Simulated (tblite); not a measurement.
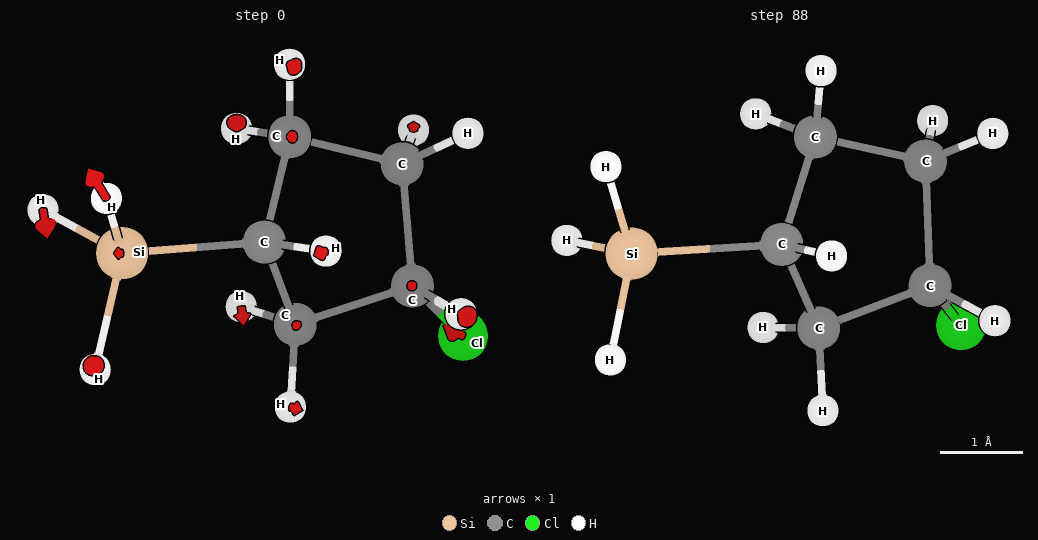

The structure of C5H11ClSi before (left) and after (right) a relaxation, at one scale. The red arrows give the displacements, at their true length.

The picture is a ball-and-stick view, seen at a tilt.

Computed with GFN2-xTB geometry optimisation, gas phase (tblite). 

Question: What changed between the two?

Answer: Over 88 geometry steps the energy falls by 10.4 kcal/mol. The atom that moves furthest after the best rigid fit is an H atom (0.61 Å). Largest moves by element: H 0.61 Å, Cl 0.38 Å, C 0.15 Å, Si 0.14 Å. Near-neighbour distances that change, for instance: C–Si 1.843 → 1.903 Å, C–H 1.129 → 1.091 Å, C–C 1.505 → 1.538 Å, C–Cl 1.766 → 1.787 Å. Among the angles between lasting bonds that change: Cl–C–H 113.2° → 105.2°, H–C–H 114.8° → 108.4°, C–C–H 104.4° → 109.9°. Among other motions, torsion angles change about C–Si by about 20°.

The GFN2-xTB geometry optimisation behind this (18 atoms in its input) took 0.43 s (wall time) on one thread of AMD EPYC 9R45, with a peak memory of 0.18 GiB. The host was shared, so the time is rough.
